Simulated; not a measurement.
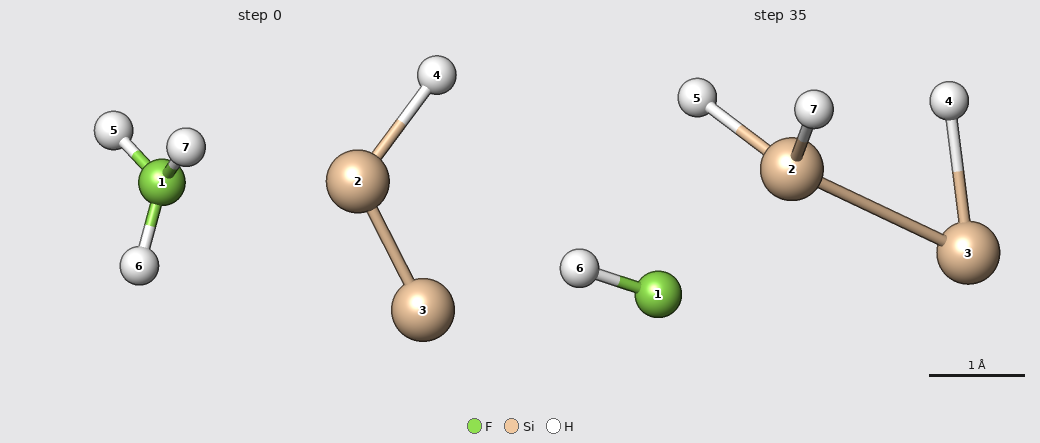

The structure of Si₂H₄F (charge +1) before (left) and after (right) a relaxation, at one scale.

Style: ball-and-stick. Shown at a tilt.

Method: RKS PBE-D4/def2-SVP. Set-up: force threshold 0.03 eV/Å; at most 250 steps.

Q: Summarise the run.

A: The largest moves after the best rigid fit, 1.21 Å, are those of F1, H5 and H7. By element the largest moves are F 1.21 Å, H 1.21 Å, Si 1.06 Å. Among the contacts that change: F1–H5 0.910 → 2.623 Å, Si2–H5 2.705 → 1.503 Å, Si2–H7 2.691 → 1.502 Å, Si3–H4 2.482 → 1.625 Å. New bonds form, among them: Si2–H5 (2.70 → 1.50 Å), Si2–H7 (2.69 → 1.50 Å), Si3–H4 (2.48 → 1.62 Å). Bonds break, among them: F1–H5 (0.91 → 2.62 Å), F1–H7 (0.91 → 2.62 Å), Si2–H4 (1.48 → 2.01 Å). Over 30 accepted moves (35 points after the start) the energy falls by 466.3 kcal/mol. The largest force component goes from 30 to 0.024 eV/Å. The line search rejected the trial steps at points 18, 22, 24, 26, 34 of the run, counted from 0. The forces were under the threshold at step 33 (counted from 0), but the run went on from there. The run took 34 s on 2 threads of Intel Xeon, with other jobs on the host.

Limits of the set-up: the start holds two separate molecules, 2.4 Å apart at their closest, whose relative position is a soft coordinate.
